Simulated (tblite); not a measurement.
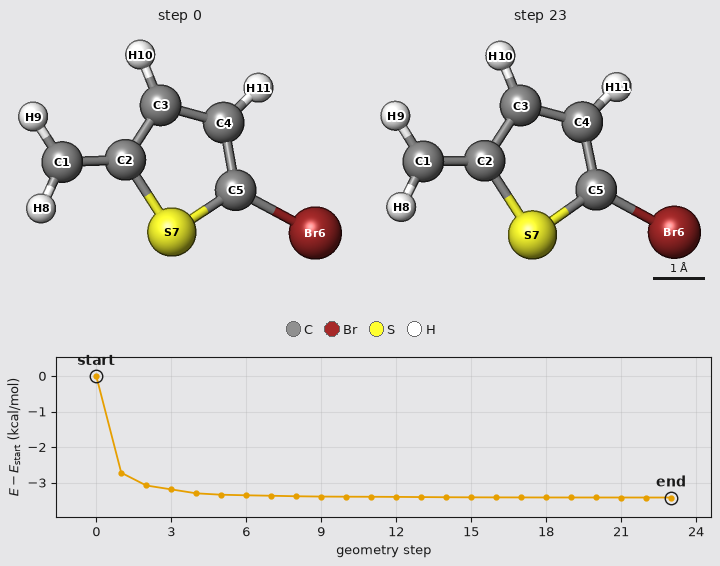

First and last geometry of a relaxation of C₅H₄BrS (multiplicity 2), with the history of the run. A ball-and-stick model, seen at a tilt.

Theory: GFN2-xTB geometry optimisation, gas phase in tblite 0.8.0. 

### Read the history and describe the run.

It converged. Over 23 geometry steps the energy falls by 3.42 kcal/mol. The atom that moves furthest after the best rigid fit is S7 (0.059 Å). Largest moves by element: S 0.059 Å, H 0.053 Å, C 0.036 Å, Br 0.025 Å. Among the contacts that change: C2–S7 1.724 → 1.772 Å, C1–C2 1.401 → 1.354 Å, C5–S7 1.690 → 1.732 Å, C3–C4 1.417 → 1.380 Å. Bond angles that change, for instance: C4–C5–Br6 123.5° → 126.1°, Br6–C5–S7 123.1° → 120.9°, C3–C4–C5 110.7° → 112.8°.

Run time: the GFN2-xTB geometry optimisation behind this (11 atoms in its input) needed 0.16 s of wall time on one thread of AMD EPYC 7B13, with a peak memory of 0.18 GiB. The host was shared with other jobs.
